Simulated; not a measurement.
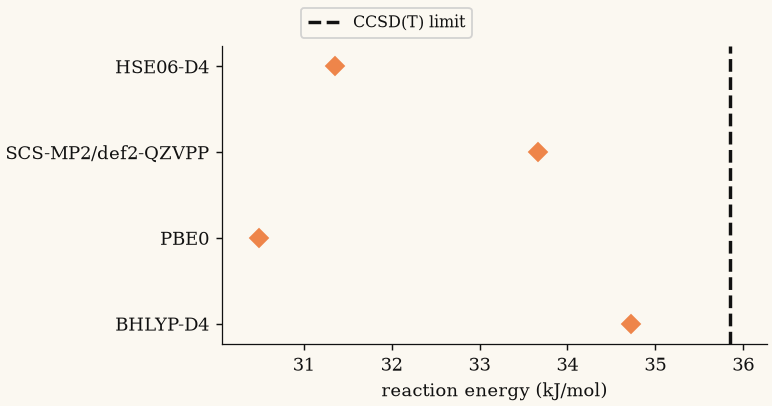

Electronic reaction energy of CH₆OSi₂ ([SiH3]C1O[SiH2]1) + H₂S (S) → CH₄OSSi (SC1O[SiH2]1) + SiH₄ ([SiH4]) (SMILES in brackets) at several levels (functionals in def2-TZVPP unless a basis is named), isolated molecules at PBE0-D4 triple-zeta geometries, minima by their frequencies, no zero-point or thermal terms. The line is frozen-core CCSD(T) at the basis limit (MP2 extrapolated from triple and quadruple zeta, plus CCSD(T) less MP2 in a smaller set). No dispersion term is added to PBE0. The distance of SCS-MP2/def2-QZVPP to the limit includes basis error.

### What do zero-point energy and temperature add?

Zero-point change 1.7 kJ/mol; at 298.15 K and 1 bar the CCSD(T) limit plus thermal terms gives an enthalpy of reaction of 35.9 and a free energy of 40.8 kJ/mol (harmonic PBE0-D4 modes, ideal gas).

### What range do the values span, the line included?

From 30.5 kJ/mol (PBE0) to 35.8 kJ/mol (CCSD(T) limit).
